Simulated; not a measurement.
# B4PIr2: from a guess to a relaxed structure, part 3 of 3

The task: take a trial cell of B4PIr2 to zero force and stress.

DFT PBE, scalar-relativistic, plane waves, PAW. Earlier steps stand in the parts before.

**5. Full relaxation**

The end of the coarse run is made exact in the group found at a tolerance of 0.06 Å and reduced to its primitive cell.

input.yaml reads:

```yaml
crystal:
  lattice:
    - [3.8576892584, 0.0, 0.0]
    - [0.0, 3.8576892584, 0.0]
    - [0.0, 0.0, 5.7181078546]
  atoms:
    - { symbol: B, position: [0.0, 0.0, 0.860293598] }
    - { symbol: B, position: [0.0, 0.0, 0.139706402] }
    - { symbol: B, position: [0.5, 0.5, 0.5] }
    - { symbol: B, position: [0.5, 0.5, 0.0] }
    - { symbol: P, position: [0.0, 0.0, 0.5] }
    - { symbol: Ir, position: [0.0, 0.5, 0.7231502079] }
    - { symbol: Ir, position: [0.5, 0.0, 0.2768497921] }
basis:
  ecutwfc: 420
kpoints:
  mp_grid: { grid: [10, 10, 8] }
hamiltonian:
  xc: pbe
scf:
  occupations: { method: gaussian, width: 0.1 }
output:
  forces: true
  stress: true
  eigenvalues: true
  write_density: true
  write_potential: true
  elf: true
  volumetric_format: npy
relax:
  adjacent_minimum: "off"
  f_tol: 0.01
  max_steps: 80
  cell: { stress_tol: 0.05 }
```

Command:

```
dft run input.yaml --threads 1 --pin off --max-ram 2560MiB --backend cpu --events-out ev --progress --plain --runs-dir out
```

Output:

```text
Warning: RAYON_NUM_THREADS=1 ignored (pool sized by the plan → 1); use --threads N
Engine: dft, x86_64-unknown-linux-gnu
Pseudopotentials: kind: paw
Pseudopotential: B, paw, valence charge 3, recommended cutoff 420 eV (normal), B.paw
Pseudopotential: P, paw, valence charge 5, recommended cutoff 420 eV (normal), P.paw
Pseudopotential: Ir, paw, valence charge 17, recommended cutoff 420 eV (normal), Ir.paw
Functional definition: PBE
  parameter kappa = 0.804
  parameter beta = 0.06672455060314922
  exchange = pbe_x(kappa = kappa, mu = beta*pi^2/3)
  correlation = pbe_c(beta = beta)
Crystal: 7 atoms, lattice volume = 85.096 Å³
Basis set: ecut = 420 eV, 1691 PW (Γ), exchange–correlation on 54×54×80 points (8 copies of the dense FFT grid, shifted against one another)
Bands: 33, of which v1, the nominal top of the filled ones, is band 26 counted from 1 (25 counted from 0)
Symmetry: 8 space group operations
Space group: P-4m2 (ITA 115), of the structure as read, at distance tolerance 4.4e-5 Å
k-points: 105 of 800 (time reversal used)
Non-local potential: B, projectors of the file, l = 0: 2, l = 1: 2, l = 2: 1
Non-local potential: P, projectors of the file, l = 0: 2, l = 1: 2, l = 2: 2
Non-local potential: Ir, projectors of the file, l = 0: 3, l = 1: 2, l = 2: 2, l = 3: 1
PAW form: soft (Blöchl's): semilocal exchange-correlation on the pseudo side does not see the compensation charge
PAW one-centre angular grid: B, 110 points (default); XC on 64 Gauss nodes
PAW one-centre angular grid: P, 110 points (default); XC on 64 Gauss nodes
PAW one-centre angular grid: Ir, 590 points (default); XC on 64 Gauss nodes
Initial density: superposition of atomic densities (neutral atoms: chi_scale 0, normalization atom), corrected by the library's trained network
Initial wavefunctions: pseudopotential atomic-orbital guess
Functional: x = pbe(κ = 0.804, μ = 0.2195149727645171), c = pbe(β = 0.06672455060314922)
SCF iter   1: F=—  HF=-25245.651247 eV  |F-HF|=—  |Δ(HF+E_count)|=         —  Δρ=8.20e-3  dr2=4.66e-2  ethr=1.77e-3  ⟨swp⟩=6.1  Hψ=15454  notcnv=0  defer=8
preconditioner: auto → Kerker (q_TF=auto, 2.505 Å⁻¹)  [metal: Δε(μ)=0.008 eV  Ē_g=8.147 eV  σ=0.100 eV  W_gap=0.05  n_scr=20 (ndim 8)  ℏωp=23.8 eV  f_vac=0.005  D(μ)=2.38/eV (n_scr^D=16)]
SCF iter   2: F=—  HF=-25245.648066 eV  |F-HF|=—  |Δ(HF+E_count)|=   3.18e-3  Δρ=4.23e-3  dr2=1.12e-2  ethr=9.15e-5  ⟨swp⟩=1.6  Hψ=4411  notcnv=0  defer=11
SCF iter   3: F=—  HF=-25245.647982 eV  |F-HF|=—  |Δ(HF+E_count)|=   8.36e-5  Δρ=6.89e-4  dr2=3.77e-4  ethr=2.19e-5  ⟨swp⟩=2.1  Hψ=4421  notcnv=0  defer=11
SCF iter   4: F=—  HF=-25245.648115 eV  |F-HF|=—  |Δ(HF+E_count)|=   1.33e-4  Δρ=1.89e-4  dr2=5.39e-5  ethr=7.40e-7  ⟨swp⟩=2.1  Hψ=4752  notcnv=0  defer=11
SCF iter   5: F=—  HF=-25245.648143 eV  |F-HF|=—  |Δ(HF+E_count)|=   2.83e-5  Δρ=6.96e-5  dr2=6.52e-6  ethr=1.06e-7  ⟨swp⟩=2.0  Hψ=4895  notcnv=0  defer=11
SCF iter   6: F=—  HF=-25245.648150 eV  |F-HF|=—  |Δ(HF+E_count)|=   7.24e-6  Δρ=1.38e-5  dr2=1.32e-7  ethr=1.28e-8  ⟨swp⟩=2.0  Hψ=5050  notcnv=0  defer=11
SCF iter   7: F=-25245.648150 eV  HF=-25245.648150 eV  |F-HF|=5.70e-9  |Δ(HF+E_count)|=   2.45e-7  Δρ=2.48e-6  dr2=5.45e-9  ethr=1.96e-10  ⟨swp⟩=13.6  Hψ=25092  notcnv=0
SCF 1 converged in 7 iterations: F = -25245.648150 eV  dr2 = 5.45e-9
relax step   1: F+E_penalty+E_count = -25245.64815038 eV  Δ(F+E_penalty+E_count) = +0.000e0 eV  max|allowed force component| = 5.087e-2 eV/Å  Δτ_max = 0.0000 Å  P = -0.164 GPa  Ω = 85.096 Å³  (7 SCF iters, dr2 threshold 1.00e-7 eV, accepted)
Crystal: 7 atoms, lattice volume = 85.027 Å³
Initial density: handed on by an earlier stage of this run
Initial wavefunctions: those handed on with the density
iter 1 solved again at ethr=7.27e-7 eV; its pass at ethr=3.10e-3 eV (dr2=3.71e-4 eV) is discarded
SCF iter   1: F=—  HF=-25245.648622 eV  |F-HF|=—  |Δ(HF+E_count)|=         —  Δρ=4.21e-4  dr2=3.64e-4  ethr=7.27e-7  ⟨swp⟩=2.5  Hψ=14961  notcnv=0
preconditioner: auto → Kerker (q_TF=auto, 2.505 Å⁻¹)  [metal: Δε(μ)=0.002 eV  Ē_g=8.134 eV  σ=0.100 eV  W_gap=0.01  n_scr=20 (ndim 8)  ℏωp=23.8 eV  f_vac=0.007  D(μ)=2.34/eV (n_scr^D=16)]
SCF iter   2: F=—  HF=-25245.648561 eV  |F-HF|=—  |Δ(HF+E_count)|=   6.14e-5  Δρ=2.29e-4  dr2=1.22e-4  ethr=7.14e-7  ⟨swp⟩=1.0  Hψ=3465  notcnv=0
SCF iter   3: F=—  HF=-25245.648538 eV  |F-HF|=—  |Δ(HF+E_count)|=   2.26e-5  Δρ=3.14e-5  dr2=2.24e-6  ethr=2.39e-7  ⟨swp⟩=2.2  Hψ=4493  notcnv=0
iter 4 did not close the SCF: its close was put off for the readings that it lacked (scf_convergence_deferred on its scf_iter line)
SCF iter   4: F=-25245.648538 eV  HF=-25245.648538 eV  |F-HF|=1.16e-8  |Δ(HF+E_count)|=   4.26e-7  Δρ=1.03e-5  dr2=1.03e-7  ethr=4.40e-9  ⟨swp⟩=2.0  Hψ=4940  notcnv=0
iter 5 did not close the SCF: its close was put off for the readings that it lacked (scf_convergence_deferred on its scf_iter line)
SCF iter   5: F=-25245.648538 eV  HF=-25245.648538 eV  |F-HF|=6.55e-9  |Δ(HF+E_count)|=   2.50e-8  Δρ=2.78e-6  dr2=1.11e-8  ethr=2.02e-10  ⟨swp⟩=2.0  Hψ=5060  notcnv=0
SCF iter   6: F=-25245.648538 eV  HF=-25245.648538 eV  |F-HF|=8.51e-10  |Δ(HF+E_count)|=   8.95e-9  Δρ=7.90e-7  dr2=6.24e-10  ethr=2.17e-11  ⟨swp⟩=7.1  Hψ=21886  notcnv=0
SCF 2 converged in 6 iterations: F = -25245.648538 eV  dr2 = 6.24e-10
relax step   2: F+E_penalty+E_count = -25245.64853783 eV  Δ(F+E_penalty+E_count) = -3.874e-4 eV  max|allowed force component| = 1.272e-2 eV/Å  Δτ_max = 0.0026 Å  P = -0.058 GPa  Ω = 85.027 Å³  energy of the carried Pulay correction = +5.839e-5 eV  (6 SCF iters, dr2 threshold 4.54e-7 eV, accepted)
Crystal: 7 atoms, lattice volume = 84.989 Å³
iter 1 solved again at ethr=2.62e-7 eV; its pass at ethr=3.10e-3 eV (dr2=1.33e-4 eV) is discarded
SCF iter   1: F=—  HF=-25245.648769 eV  |F-HF|=—  |Δ(HF+E_count)|=         —  Δρ=3.06e-4  dr2=1.29e-4  ethr=2.62e-7  ⟨swp⟩=3.0  Hψ=18033  notcnv=0
preconditioner: auto → Kerker (q_TF=auto, 2.506 Å⁻¹)  [metal: Δε(μ)=0.007 eV  Ē_g=8.136 eV  σ=0.100 eV  W_gap=0.04  n_scr=20 (ndim 8)  ℏωp=23.8 eV  f_vac=0.007  D(μ)=2.34/eV (n_scr^D=16)]
SCF iter   2: F=—  HF=-25245.648735 eV  |F-HF|=—  |Δ(HF+E_count)|=   3.47e-5  Δρ=1.70e-4  dr2=4.25e-5  ethr=2.53e-7  ⟨swp⟩=1.0  Hψ=3466  notcnv=0
SCF iter   3: F=—  HF=-25245.648727 eV  |F-HF|=—  |Δ(HF+E_count)|=   7.32e-6  Δρ=1.94e-5  dr2=4.42e-7  ethr=8.33e-8  ⟨swp⟩=2.2  Hψ=4464  notcnv=0
iter 4 did not close the SCF: its close was put off for the readings that it lacked (scf_convergence_deferred on its scf_iter line)
SCF iter   4: F=-25245.648727 eV  HF=-25245.648727 eV  |F-HF|=4.85e-9  |Δ(HF+E_count)|=   2.41e-8  Δρ=5.22e-6  dr2=3.90e-8  ethr=8.67e-10  ⟨swp⟩=2.1  Hψ=5008  notcnv=0
iter 5 did not close the SCF: its close was put off for the readings that it lacked (scf_convergence_deferred on its scf_iter line)
SCF iter   5: F=-25245.648727 eV  HF=-25245.648727 eV  |F-HF|=2.71e-9  |Δ(HF+E_count)|=   1.08e-8  Δρ=1.60e-6  dr2=3.34e-9  ethr=7.65e-11  ⟨swp⟩=2.2  Hψ=5108  notcnv=0
SCF iter   6: F=-25245.648727 eV  HF=-25245.648727 eV  |F-HF|=2.66e-10  |Δ(HF+E_count)|=   3.19e-9  Δρ=4.19e-7  dr2=1.89e-10  ethr=6.54e-12  ⟨swp⟩=6.2  Hψ=21346  notcnv=0
SCF 3 converged in 6 iterations: F = -25245.648727 eV  dr2 = 1.89e-10
relax step   3: F+E_penalty+E_count = -25245.64872746 eV  Δ(F+E_penalty+E_count) = -1.896e-4 eV  max|allowed force component| = 7.827e-3 eV/Å  Δτ_max = 0.0013 Å  P = -0.001 GPa  Ω = 84.989 Å³  energy of the carried Pulay correction = +9.074e-5 eV  (6 SCF iters, dr2 threshold 1.52e-7 eV, accepted)
Crystal: 7 atoms, lattice volume = 84.976 Å³
iter 1 solved again at ethr=6.04e-8 eV; its pass at ethr=3.10e-3 eV (dr2=3.08e-5 eV) is discarded
SCF iter   1: F=—  HF=-25245.648808 eV  |F-HF|=—  |Δ(HF+E_count)|=         —  Δρ=2.31e-4  dr2=3.25e-5  ethr=6.04e-8  ⟨swp⟩=3.0  Hψ=17522  notcnv=0
preconditioner: auto → Kerker (q_TF=auto, 2.506 Å⁻¹)  [metal: Δε(μ)=0.004 eV  Ē_g=8.139 eV  σ=0.100 eV  W_gap=0.02  n_scr=20 (ndim 8)  ℏωp=23.8 eV  f_vac=0.007  D(μ)=2.34/eV (n_scr^D=16)]
SCF iter   2: F=—  HF=-25245.648789 eV  |F-HF|=—  |Δ(HF+E_count)|=   1.98e-5  Δρ=1.34e-4  dr2=1.08e-5  ethr=6.04e-8  ⟨swp⟩=1.0  Hψ=3465  notcnv=0
SCF iter   3: F=—  HF=-25245.648799 eV  |F-HF|=—  |Δ(HF+E_count)|=   1.05e-5  Δρ=1.41e-5  dr2=1.81e-7  ethr=2.11e-8  ⟨swp⟩=2.6  Hψ=5118  notcnv=0
iter 4 did not close the SCF: its close was put off for the readings that it lacked (scf_convergence_deferred on its scf_iter line)
SCF iter   4: F=-25245.648799 eV  HF=-25245.648799 eV  |F-HF|=5.06e-9  |Δ(HF+E_count)|=   4.08e-8  Δρ=3.83e-6  dr2=1.56e-8  ethr=3.54e-10  ⟨swp⟩=2.4  Hψ=5080  notcnv=0
iter 5 did not close the SCF: its close was put off for the readings that it lacked (scf_convergence_deferred on its scf_iter line)
SCF iter   5: F=-25245.648799 eV  HF=-25245.648799 eV  |F-HF|=4.91e-10  |Δ(HF+E_count)|=   8.12e-9  Δρ=8.09e-7  dr2=7.10e-10  ethr=3.07e-11  ⟨swp⟩=2.0  Hψ=5191  notcnv=0
SCF iter   6: F=-25245.648799 eV  HF=-25245.648799 eV  |F-HF|=4.37e-11  |Δ(HF+E_count)|=  6.37e-10  Δρ=1.96e-7  dr2=4.49e-11  ethr=1.39e-12  ⟨swp⟩=6.0  Hψ=20826  notcnv=0
SCF 4 converged in 6 iterations: F = -25245.648799 eV  dr2 = 4.49e-11
relax step   4: F+E_penalty+E_count = -25245.64879912 eV  Δ(F+E_penalty+E_count) = -7.166e-5 eV  max|allowed force component| = 5.276e-3 eV/Å  Δτ_max = 0.0008 Å  P = +0.028 GPa  Ω = 84.976 Å³  energy of the carried Pulay correction = +1.015e-4 eV  (6 SCF iters, accepted)
Initial wavefunctions: pseudopotential atomic-orbital guess (no wavefunctions were taken with the density)
iter 1 solved again at ethr=5.47e-7 eV; its pass at ethr=3.10e-3 eV (dr2=2.79e-4 eV) is discarded
SCF iter   1: F=—  HF=-25245.648726 eV  |F-HF|=—  |Δ(HF+E_count)|=         —  Δρ=2.29e-5  dr2=1.66e-8  ethr=5.47e-7  ⟨swp⟩=3.0  Hψ=24274  notcnv=0
eigensolver tolerance schedule: the retry pair's looser diagonalisation over-reported the residual by 16763.41 of it (diagonalisation noise at an unbounded share of the residual, at the tolerance the schedule requests for it); recorded, not acted on — ethr = c·dr2/N_el stays at c = 1.0e-1
preconditioner: auto → Kerker (q_TF=auto, 2.506 Å⁻¹)  [metal: Δε(μ)=0.004 eV  Ē_g=8.140 eV  σ=0.100 eV  W_gap=0.02  n_scr=20 (ndim 8)  ℏωp=23.8 eV  f_vac=0.007  D(μ)=2.34/eV (n_scr^D=16)]
SCF iter   2: F=—  HF=-25245.648726 eV  |F-HF|=—  |Δ(HF+E_count)|=   1.71e-7  Δρ=1.17e-5  dr2=4.37e-9  ethr=3.26e-11  ⟨swp⟩=3.2  Hψ=8041  notcnv=0
SCF iter   3: F=—  HF=-25245.648727 eV  |F-HF|=—  |Δ(HF+E_count)|=   8.37e-7  Δρ=8.93e-7  dr2=1.68e-10  ethr=8.58e-12  ⟨swp⟩=2.0  Hψ=5096  notcnv=0
iter 4 did not close the SCF: its close was put off for the readings that it lacked (scf_convergence_deferred on its scf_iter line)
SCF iter   4: F=-25245.648727 eV  HF=-25245.648727 eV  |F-HF|=3.64e-12  |Δ(HF+E_count)|=   3.03e-9  Δρ=2.18e-7  dr2=2.53e-11  ethr=1.00e-12  ⟨swp⟩=1.1  Hψ=3472  notcnv=0
iter 5 did not close the SCF: its close was put off for the readings that it lacked (scf_convergence_deferred on its scf_iter line)
SCF iter   5: F=-25245.648727 eV  HF=-25245.648727 eV  |F-HF|=3.64e-12  |Δ(HF+E_count)|=  3.64e-12  Δρ=3.97e-8  dr2=1.52e-12  ethr=1.00e-12  ⟨swp⟩=1.0  Hψ=3469  notcnv=0
iter 6 did not close the SCF: its close was put off for the readings that it lacked (scf_convergence_deferred on its scf_iter line)
SCF iter   6: F=-25245.648727 eV  HF=-25245.648727 eV  |F-HF|=7.28e-12  |Δ(HF+E_count)|=  3.64e-12  Δρ=1.12e-8  dr2=1.76e-13  ethr=1.00e-12  ⟨swp⟩=1.1  Hψ=3474  notcnv=0
iter 7 did not close the SCF: its close was put off for the readings that it lacked (scf_convergence_deferred on its scf_iter line)
SCF iter   7: F=-25245.648727 eV  HF=-25245.648727 eV  |F-HF|=3.64e-12  |Δ(HF+E_count)|=  1.09e-11  Δρ=5.97e-9  dr2=2.88e-14  ethr=1.00e-12  ⟨swp⟩=1.1  Hψ=3471  notcnv=0
SCF iter   8: F=-25245.648727 eV  HF=-25245.648727 eV  |F-HF|=0.00e0  |Δ(HF+E_count)|=  3.64e-12  Δρ=2.15e-9  dr2=3.21e-15  ethr=1.00e-12  ⟨swp⟩=4.5  Hψ=12038  notcnv=0
SCF 5 converged in 8 iterations: F = -25245.648727 eV  dr2 = 3.21e-15
relax step   5: F+E_penalty+E_count = -25245.64872659 eV  Δ(F+E_penalty+E_count) = +7.253e-5 eV  max|allowed force component| = 5.277e-3 eV/Å  Δτ_max = 0.0000 Å  P = +0.027 GPa  Ω = 84.976 Å³  stress off target by 4.03e-2 GPa  SCF on the basis re-selected at this cell (its energy is not comparable with the rows above)  (8 SCF iters)
basis re-selected at this cell: Δ(F+E_penalty+E_count) = +7.253e-5 eV, ΔP = -0.001 GPa vs the last step (what re-selecting the basis moved, of the pressure what is left beyond the Pulay correction that the steps carried, after the strain that the cell walked since its last selection, with what the two solves' SCF thresholds leave and, on support functions, any second-order correction that the steps lacked; it is no measure of the basis error at this ecutwfc). This SCF's stress stands 4.03e-2 GPa from its target on what of the cell is left free (relax.cell.stress_tol is 5.00e-2 GPa) and its largest allowed force component is 5.28e-3 eV/Å (relax.f_tol is 1.00e-2 eV/Å): within both
SCF converged after 8 iterations
Free energy (F): -25245.648727 eV
Harris-Foulkes:  -25245.648727 eV  (|F-HF|=0.00e0)
Internal energy: -25245.637017 eV  (E = F + TS)
E sigma→0 (E₀):  -25245.642872 eV
Entropy (-TS):   -0.011710 eV (-1.673 meV/atom)
Fermi energy:    13.134247 eV
--- Per-component energies (eV) ---
  E_band       = -471.878751
  E_kinetic    = 1496.536122
  E_local      = -4085.941997  (includes V_loc(G=0)·N_el)
  E_nonlocal   = 227.563025
  E_hartree    = 1590.452460
  E_xc         = -722.252652
  E_vxc        = -808.787585  (∫ρ·V_xc dr)
  E_paw        = -19330.250857  (= ΣΔE_a)
  E_vpaw       = -482.153358  (= ΣTr[D̂ρ^β])
  E_aug_tail   = 0.000121  (compensation charges beyond the density's cutoff)
  E_ewald      = -4421.743239
  E_smearing   = -0.011710  (= −TS)
  E_closure    = 0.000000  (closes the sum)
  Σ components = -25245.648727   (vs F -25245.648727, Δ=0.00e0)
--- Forces (eV/Å), atoms counted from 1 ---
  atom   1  B     -0.00000000    -0.00000000     0.00484979
  atom   2  B     -0.00000000    -0.00000000    -0.00484979
  atom   3  B     -0.00000000     0.00000000    -0.00000000
  atom   4  B      0.00000000    -0.00000000     0.00000000
  atom   5  P      0.00000000     0.00000000     0.00000000
  atom   6  Ir     0.00000000     0.00000000    -0.00527688
  atom   7  Ir     0.00000000     0.00000000     0.00527688
  max |Σ_I F_I| component: 9.26e-16 eV/Å
--- Stress (GPa, compression-positive) ---
        0.040346      -0.000000      -0.000000
       -0.000000       0.040346       0.000000
       -0.000000       0.000000       0.000723
  P = ⅓ Tr σ = 0.0271 GPa (0.271 kbar)
--- Band table (eV; the first three rows and the last of 105) ---
  k-point 0: bands = ["-79.2902", "-79.2900", "-36.4742", "-36.4742", "-36.1140", "-36.1060", "-36.1060", "-36.0998", "-1.3966", "2.7615", "3.8185", "4.9532", "6.7347", "6.7347", "7.5648", "9.4131", "9.4131", "9.4737", "9.7971", "9.7971", "10.0223", "10.2306", "10.7590", "10.8716", "14.4961", "15.2987", "15.2987", "15.8611", "15.8611", "15.8722", "17.5532", "17.6303", "18.2058"]
  k-point 1: bands = ["-79.2902", "-79.2900", "-36.4742", "-36.4742", "-36.1137", "-36.1060", "-36.1060", "-36.1001", "-1.3665", "2.4622", "4.1280", "5.0028", "6.7415", "6.7415", "7.4702", "9.0984", "9.0984", "9.3983", "10.0358", "10.2123", "10.2123", "10.2854", "10.7422", "11.0771", "14.2332", "14.9639", "14.9639", "15.6453", "15.9251", "15.9251", "17.5191", "17.8307", "18.4613"]
  k-point 2: bands = ["-79.2902", "-79.2900", "-36.4742", "-36.4742", "-36.1129", "-36.1060", "-36.1060", "-36.1009", "-1.2886", "1.9931", "4.6004", "5.1372", "6.7587", "6.7587", "7.3122", "8.7568", "8.7568", "9.1436", "10.0711", "10.4685", "10.6988", "10.8536", "10.8536", "11.6047", "13.6717", "14.2361", "14.2361", "15.1011", "16.0966", "16.0966", "17.4764", "18.0545", "18.6095"]
  k-point 104: bands = ["-79.2900", "-79.2900", "-36.4864", "-36.4789", "-36.1151", "-36.1091", "-36.1062", "-36.1062", "0.5379", "3.8904", "5.5983", "5.5983", "5.6212", "6.6070", "6.8842", "7.0965", "7.0965", "8.1450", "9.0304", "9.0304", "10.5523", "10.9798", "11.0688", "11.0688", "11.7148", "12.5372", "12.5372", "16.4743", "17.0999", "17.3166", "17.3166", "17.6671", "17.6671"]
--- Relaxed structure (4 steps of the walk, 4 accepted, 1 SCFs on fresh bases) ---
  F+E_penalty+E_count = -25245.64872659 eV   max|allowed force component| = 5.277e-3 eV/Å   (the final SCF, on the basis selected at the relaxed cell)
  cell:  # Å, volume = 84.9762 Å³
    - [3.8620131046685313, 3.2991000852872693e-37, 1.1486146856936156e-32]
    - [3.2991000852872693e-37, 3.8620131046685313, 0.0]
    - [1.7025483952270563e-32, 0.0, 5.697311778744238]
  atoms:
    - { symbol: B, position: [-2.0424446971088316e-33, 0.0, 0.8601620301984844] }
    - { symbol: B, position: [-2.697703035116248e-33, -8.043058733543795e-87, 0.13983796980151586] }
    - { symbol: B, position: [0.49999999999999994, 0.49999999999999994, 0.49999999999999994] }
    - { symbol: B, position: [0.49999999999999994, 0.49999999999999994, -5.417387309901349e-21] }
    - { symbol: P, position: [1.2525686597284625e-33, 0.0, 0.49999999999999994] }
    - { symbol: Ir, position: [-4.698246858910317e-34, 0.49999999999999994, 0.7237849014371551] }
    - { symbol: Ir, position: [0.49999999999999994, 1.0401952946271524e-70, 0.2762150985628447] }
```

Run time: 88 s. Hardware: 1 thread of INTEL XEON PLATINUM 8581C at 2.10GHz (Emerald Rapids), shared host; peak memory 0.54 GiB.

The steps of the relaxation:

```
step  energy from step 1 (eV/cell)  largest force component (eV/Å)  pressure (GPa)  volume (Å³)
   1                        0.0000                          0.0509           -0.16        85.10
   2                       -0.0004                          0.0127           -0.06        85.03
   3                       -0.0006                          0.0078            0.00        84.99
   4                       -0.0006                          0.0053            0.03        84.98
   5                       -0.0006                          0.0053            0.03        84.98
```

Step 1 is the start. Step 5 repeats the geometry before it on a plane-wave basis chosen anew for that cell, so its energy need not be comparable with the rows above.

|  | before | after | change |
| --- | --- | --- | --- |
| a (Å) | 3.858 | 3.862 | +0.1 % |
| b (Å) | 3.858 | 3.862 | +0.1 % |
| c (Å) | 5.718 | 5.697 | -0.4 % |
| volume (Å³/atom) | 12.16 | 12.14 | -0.1 % |
| shortest distance (Å) | 1.598 | 1.593 | -0.3 % |
| space group (0.01 Å) | P-4m2 | P-4m2 | same |

Forces and stress were held to the start's 8 operations: a distortion of lower symmetry was not tested.

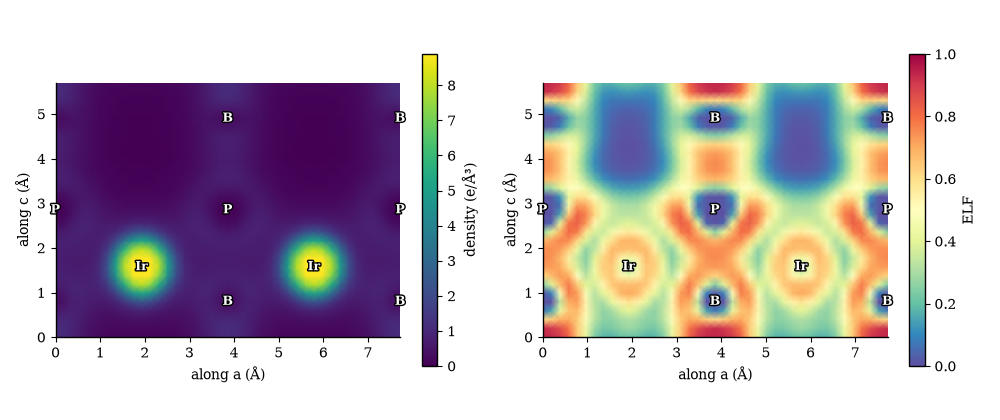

Density (left) and ELF (right) in a lattice plane of the grid's cell (edges 3.86 and 5.70 Å, at 0.000 of the third edge), which holds B and P and Ir. Only atoms in the plane are labelled. Both are smooth fields of the valence electrons: close to the nuclei they are not physical.

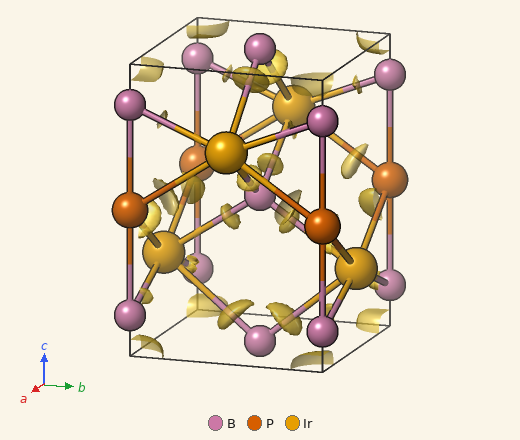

Surface of ELF = 0.77, drawn in one cell.

The highest ELF values outside the cores: 0.94 on the B–B line, 0.8 Å from B; 0.83 on the P–Ir line, 0.8 Å from P; 0.82 in the shell around B, 0.7 Å from B.

**6. Summary of results**

The summary covers parts 1 to 3. Changes of volume or cell count from the first structure of part 1.

| quantity | value |
| --- | --- |
| symmetry at the end (tolerance 0.05 Å) | space group P-4m2 (No. 115) |
| conventional cell | a = 3.862 Å, b = 3.862 Å, c = 5.697 Å, α = 90.00°, β = 90.00°, γ = 90.00° |
| volume | 12.14 Å³/atom |
| energy over the elements, black P | +0.62 eV/atom |
| gap on the mesh | none (metal) |

What this shows: The space group P-4m2 (No. 115) is kept, and the volume per atom shrinks by 6.5 % from the first guess. The formation energy is positive, so the separate elements lie lower. No finished test with a distortion of lower symmetry is shown, so the end may be a saddle point. The runs treat Ir without spin-orbit coupling. Other magnetic orders were not searched.
